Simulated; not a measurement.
Am²⁹⁺ (Z = 95, 66 electrons); electrons: [Kr] 4d10 4f14 5s2 5p3 7f1 (open shells shared over both j by 2j + 1). Level of theory: Dirac Kohn-Sham, PBE, spin-unpolarised, spherical densities, finite nucleus. Computed with the in-house radial solver.

```
Z 95
configuration [Kr] 4d10 4f14 5s2 5p3 7f1
relativity Dirac
functional pbe,pbe
spin unpolarised
j_filling average
nucleus finite rms 5.9048 fm
c 137.035999084
```

Wanted: the radial probability densities P² (large components) of 5p1/2, 4f7/2 and 7f5/2.

4f7/2: outer maximum at 0.269 bohr, ⟨r⟩ = 0.326 bohr, 0 nodes, eigenvalue −1230 eV; 5p1/2: outer maximum at 0.586 bohr, ⟨r⟩ = 0.596 bohr, 3 nodes, eigenvalue −1015 eV; 7f5/2: outer maximum at 1.99 bohr, ⟨r⟩ = 1.82 bohr, 3 nodes, eigenvalue −300.4 eV.

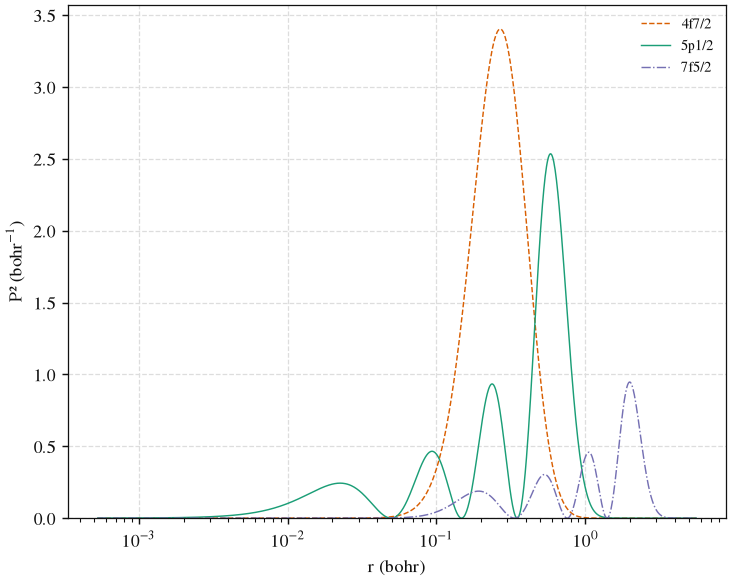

Timing: the run behind this needed 0.14 s on one thread (processor not recorded).
